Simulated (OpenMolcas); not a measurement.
# Single-point calculation of SiCl$_{2}$ (part 1 of 2)

SiCl$_{2}$, multiplicity 3, SMILES Cl[Si]Cl, computed with ROMP2/STO-3G, ROHF (OpenMolcas 26.06).

The geometry is that of the parent species in another charge or spin state. The geometry comes from this level: GFN2-xTB.

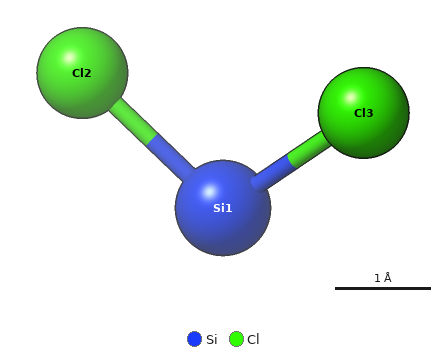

Fig. 1: The structure as given in the input (ball-and-stick view, seen at a tilt; atoms are numbered from 1 in the order of the input). Bond lengths as drawn: Cl–Si 2.05 Å.

Input file
```
&GATEWAY
  BASLIB
  $CurrDir
  COORD
  3
  angstrom
  Si       0.005140      -0.006950      -0.869340
  Cl       1.581630      -0.018940       0.444080
  Cl      -1.586770       0.025890       0.425270
  BASIS
  STO-3G
  GROUP
  NoSym

&SEWARD

&SCF
  UHF
  SPIN
  3
  THRESHOLDS
  1e-10 1e-07 1e-07 1e-05
  PRORBITALS
  1 1

&RASSCF
  FILEORB
  $Project.UnaOrb
  SPIN
  3
  NACTEL
  2 0 0
  INACTIVE
  23
  RAS2
  2
  OUTORBITALS
  Canonical
  ORBLISTING
  Nothing

&CASPT2
  IPEA
  0.0
  FROZEN
  15
```

Launch command:
```bash
export MOLCAS_MEM=1860
pymolcas run.inp > run.log
```

What the program printed
```
--- Start Module: gateway ---

                                              &GATEWAY

                       available to each process: 1.9 GB of memory, 1 thread

 Basis Set     1 Label: SI.STO-3G
 Basis set is read from library:.
 basistype.tbl is not found

 Basis Set     2 Label: CL.STO-3G
 Basis set is read from library:.
 basistype.tbl is not found

++    Symmetry information:
      ---------------------

                    Character Table for C1

                             E
                    a        1  x, y, xy, Rz, z, xz, Ry, yz, Rx, I
--

++    Basis set information:
      ----------------------

      Basis set label: SI.STO-3G.........

      Electronic valence basis set:
      ------------------
      Associated Effective Charge  14.000000 au
      Associated Actual Charge     14.000000 au
      Nuclear Model: Point charge

      Shell  nPrim  nBasis  Cartesian Spherical Contaminant
         s       9       3        X
         p       6       2        X

      Basis set label: CL.STO-3G.........

      Electronic valence basis set:
      ------------------
      Associated Effective Charge  17.000000 au
      Associated Actual Charge     17.000000 au
      Nuclear Model: Point charge

      Shell  nPrim  nBasis  Cartesian Spherical Contaminant
         s       9       3        X
         p       6       2        X
--

++    Molecular structure info:
      -------------------------

                    ************************************************
                    **** Cartesian Coordinates / bohr, angstrom ****
                    ************************************************

     Center  Label                x              y              z                     x              y              z
        1      SI1              0.009713      -0.013134      -1.642815              0.005140      -0.006950      -0.869340
        2      CL2              2.988848      -0.035791       0.839190              1.581630      -0.018940       0.444080
        3      CL3             -2.998561       0.048925       0.803644             -1.586770       0.025890       0.425270

                    ***************************************
                    *    InterNuclear Distances / bohr    *
                    ***************************************

               1 SI1           2 CL2           3 CL3
    1 SI1      0.000000
    2 CL2      3.877641        0.000000
    3 CL3      3.877979        5.988113        0.000000

                    *******************************************
                    *    InterNuclear Distances / angstrom    *
                    *******************************************

               1 SI1           2 CL2           3 CL3
    1 SI1      0.000000
    2 CL2      2.051959        0.000000
    3 CL3      2.052138        3.168773        0.000000
--

            Nuclear Potential Energy            171.01197864 au

--- Stop Module: gateway /rc=_RC_ALL_IS_WELL_ ---

--- Start Module: seward ---

                                              &SEWARD

                       available to each process: 1.9 GB of memory, 1 thread

               SEWARD will generate:
                  Multipole Moment integrals up to order  2
                  Kinetic Energy integrals
                  Nuclear Attraction integrals (point charge)
                  One-Electron Hamiltonian integrals
                  Velocity integrals
                  Orbital angular momentum around ( -0.0007   0.0009   0.1173 )
                  Velocity quadrupole around ( -0.0007   0.0009   0.1173 )
                  Two-Electron Repulsion integrals

                   Integrals are discarded if absolute value <: 1.00E-14
                   Integral cutoff threshold is set to       <: 1.00E-16

            Nuclear Potential Energy            171.01197864 au

      Basis set specifications :
      Symmetry species         a
      Basis functions           27

--- Stop Module: seward /rc=_RC_ALL_IS_WELL_ ---

--- Start Module: scf ---

                                                &SCF

                       available to each process: 1.9 GB of memory, 1 thread

++    Input section:
      --------------

      Header of the integral files:

      Cartesian coordinates in angstrom:
      -----------------------------------------------------
      No.  Label        X            Y            Z
      -----------------------------------------------------
       1   SI1        0.00514000  -0.00695000  -0.86934000
       2   CL2        1.58163000  -0.01894000   0.44408000
       3   CL3       -1.58677000   0.02589000   0.42527000
      -----------------------------------------------------
      Nuclear repulsion energy =  171.01197864
--

++    Orbital specifications:
      -----------------------

      Symmetry species               1
                                     a
      Frozen orbitals                0
      Start temperature = 0.500
      End temperature   = 0.010
      Temperature Factor= 0.460
      Deleted orbitals               0
      Total number of orbitals      27
      Number of basis functions     27
--

      Molecular charge                           0.000

++    Optimization specifications:
      ----------------------------

      SCF Algorithm: Conventional USCF
      D(i)-D(i-1) density differences are used
      Number of density matrices in core                 5
      Maximum number of NDDO SCF iterations            400
      Maximum number of HF SCF iterations              400
      Threshold for SCF energy change             1.00E-10
      Threshold for density matrix                1.00E-07
      Threshold for Fock matrix                   1.00E-07
      Threshold for linear dependence             1.00E-09
      Threshold at which DIIS is turned on        1.50E-01
      Maximum depth in the DIIS procedure                5
      Maximum depth in the BFGS Hessian update          30
      Threshold at which QNR/C2DIIS is turned on  7.50E-02
      Threshold for Norm(delta) (QNR/C2DIIS)      1.00E-05
      All orbitals punched on: UHFORB
--

      Input vectors read from INPORB
      Orbital file label: *Guess orbitals

++ Convergence information
                               UHF SCF        iterations: Energy and convergence statistics

Iter     Tot. SCF        One-elec.       Two-elec.     Energy      Max Dij or  Max Fij      DNorm      TNorm      AccCon     Time
         Energy          Energy          Energy        Change      Delta Norm                                                in Sec.

 The total and one-electron energies are shifted by a value of      1000. a.u.

   1  -191.947688638  -999.459968480   636.500301198   0.00E+00    7.56E-02*   5.66E-01*    1.17E+01   1.44E+02   None         0.
   2  -193.775732143 -1000.945039069   636.157328282  -1.83E+00*   2.36E-01*   1.47E-01*    2.97E+00   1.45E+02   EDIIS        0.
   3  -194.286365005  -999.753319326   634.454975677  -5.11E-01*   2.54E-02*   2.94E-02*    2.36E+00   1.44E+02   EDIIS        0.
   4  -194.691485912  -999.966438297   634.262973741  -4.05E-01*   1.13E-01*   6.40E-02*    1.73E+00   1.44E+02   EDIIS        0.
   5  -194.762584431  -999.838336243   634.063773169  -7.11E-02*   4.02E-02*   1.36E-02*    6.08E-01   1.44E+02   EDIIS        0.
   6  -194.764215780  -999.775562086   633.999367662  -1.63E-03*   1.65E-02*   5.80E-03*    1.60E-01   1.44E+02   EDIIS        0.

       Fermi aufbau procedure completed!
      nOcc(alpha)=   25
      nOcc(beta) =   23

   7  -194.764465584  -999.765457412   633.989013183  -2.50E-04*   3.73E-03*   5.31E-03*    6.54E-02   1.44E+02   c2DIIS       0.
   8  -194.764545535  -999.761902941   633.985378762  -8.00E-05*   4.17E-03*   6.67E-04*    1.26E-02   1.44E+02   QNRc2DIIS    0.
   9  -194.764550260  -999.763330717   633.986801813  -4.73E-06*   8.00E-03*   4.09E-04*    7.62E-03   1.44E+02   QNRc2DIIS    0.
  10  -194.764553892  -999.765041251   633.988508714  -3.63E-06*   2.99E-04*   5.96E-05*    1.47E-02   1.44E+02   QNRc2DIIS    0.
  11  -194.764553917  -999.764874121   633.988341560  -2.49E-08*   2.89E-04*   3.16E-05*    6.37E-04   1.44E+02   QNRc2DIIS    0.
  12  -194.764553927  -999.764709822   633.988177251  -9.33E-09*   3.73E-05*   3.30E-06*    6.40E-04   1.44E+02   QNRc2DIIS    0.
  13  -194.764553927  -999.764726043   633.988193472  -1.40E-10*   8.39E-06    1.10E-06*    7.00E-05   1.44E+02   QNRc2DIIS    0.
  14  -194.764553927  -999.764722029   633.988189459  -8.64E-12    2.26E-06    3.77E-07*    1.58E-05   1.44E+02   QNRc2DIIS    0.
  15  -194.764553927  -999.764720285   633.988187715  -4.55E-13    1.74E-07    2.80E-08     4.55E-06   1.44E+02   QNRc2DIIS    0.

       Convergence after  15 Iterations
--

 *****************************************************************************************************************************
 *                                             SCF/KS-DFT Program, Final results                                             *
 *                                                       Final Results                                                       *
 *****************************************************************************************************************************

::    Total SCF energy                              -1194.7645539267
      One-electron energy                           -1999.7647202852
      Two-electron energy                             633.9881877147
      Nuclear repulsion energy                        171.0119786438
      Kinetic energy (interpolated)                  1175.3343106406
      Virial theorem                                    1.0165316737
      Total spin, S(S+1)                                2.0019653982
      Total spin, S                                     1.0006549897
      Max non-diagonal density matrix element           0.0000000935
      Max non-diagonal Fock matrix element              0.0000000097

      All orbitals with orbital energies smaller than  E(LUMO)+0.5 are printed

++    Molecular orbitals:
      -------------------

      Title: UHF orbitals (alpha)

      Molecular orbitals for symmetry species 1: a

          Orbital            1         2         3         4         5         6         7         8         9        10
          Energy         -103.6550 -103.6549  -68.0329  -10.3464  -10.3463   -7.7918   -7.7917   -7.7849   -7.7849   -7.7844
          Occ. No.          1.0000    1.0000    1.0000    1.0000    1.0000    1.0000    1.0000    1.0000    1.0000    1.0000

          Orbital           11        12        13        14        15        16        17        18        19        20
          Energy           -7.7842   -6.0358   -4.0713   -4.0576   -4.0498   -1.0435   -0.9974   -0.6594   -0.4679   -0.4569
          Occ. No.          1.0000    1.0000    1.0000    1.0000    1.0000    1.0000    1.0000    1.0000    1.0000    1.0000

          Orbital           21        22        23        24        25        26        27
          Energy           -0.4541   -0.4043   -0.3786   -0.3630   -0.2368    0.3177    0.3456
          Occ. No.          1.0000    1.0000    1.0000    1.0000    1.0000    0.0000    0.0000

--

      All orbitals with orbital energies smaller than  E(LUMO)+0.5 are printed

++    Molecular orbitals:
      -------------------

      Title: UHF orbitals (beta)

      Molecular orbitals for symmetry species 1: a

          Orbital            1         2         3         4         5         6         7         8         9        10
          Energy         -103.6537 -103.6536  -68.0152  -10.3446  -10.3445   -7.7873   -7.7870   -7.7830   -7.7827   -7.7825
          Occ. No.          1.0000    1.0000    1.0000    1.0000    1.0000    1.0000    1.0000    1.0000    1.0000    1.0000

          Orbital           11        12        13        14        15        16        17        18        19        20
          Energy           -7.7825   -6.0038   -4.0374   -4.0283   -4.0119   -1.0183   -0.9806   -0.5405   -0.4253   -0.4148
          Occ. No.          1.0000    1.0000    1.0000    1.0000    1.0000    1.0000    1.0000    1.0000    1.0000    1.0000

          Orbital           21        22        23        24        25        26        27
          Energy           -0.4124   -0.3875   -0.3770    0.0590    0.2588    0.4115    0.4237
          Occ. No.          1.0000    1.0000    1.0000    0.0000    0.0000    0.0000    0.0000

--

++    Molecular charges:
      ------------------

      Mulliken charges per centre and basis function type
      ---------------------------------------------------

                            SI1                     CL2                     CL3
                     alpha        beta       alpha        beta       alpha        beta
      1s           2.8747      2.4246      2.9911      2.9915      2.9911      2.9915
      2px          1.2294      1.2210      1.8439      1.8430      1.8413      1.8393
      2pz          1.4309      1.0769      1.8976      1.8043      1.9003      1.8079
      2py          1.9998      1.0547      2.0000      1.9727      1.9999      1.9726
      Total        7.5348      5.7772      8.7326      8.6114      8.7326      8.6114
      Total             13.3120                 17.3440                 17.3440

      Charge            0.6880                 -0.3440                 -0.3440

      Total electronic charge=   48.000000

      Total            charge=   -0.000000
--

++    Molecular orbitals:
      -------------------

      Title: Natural orbitals

      Molecular orbitals for symmetry species 1: a

          Orbital            1         2         3         4         5         6         7         8         9        10
          Energy         -103.6543 -103.6543  -68.0241  -10.3455  -10.3453   -7.7891   -7.7889   -7.7837   -7.7837   -7.7841
          Occ. No.          2.0000    2.0000    2.0000    2.0000    2.0000    2.0000    2.0000    2.0000    2.0000    2.0000

          Orbital           11        12        13        14        15        16        17        18        19        20
          Energy           -7.7838   -6.0181   -4.0416   -4.0407   -3.9878   -1.0236   -0.9867   -0.5768   -0.4378   -0.4257
          Occ. No.          2.0000    2.0000    2.0000    2.0000    2.0000    2.0000    2.0000    2.0000    2.0000    2.0000

          Orbital           21        22        23        24        25        26        27
          Energy           -0.3959   -0.4447   -0.4369   -0.1814    0.0020    0.3820    0.3645
          Occ. No.          2.0000    1.9998    1.9992    1.0000    1.0000    0.0008    0.0002

--

++    Molecular properties:
      ---------------------
```

Time and hardware: the OpenMolcas run behind this (3 atoms in its input) needed 2.6 s of wall time on one thread of Intel Xeon Platinum 8488C (Sapphire Rapids). The host was shared with other jobs, which can slow a run.
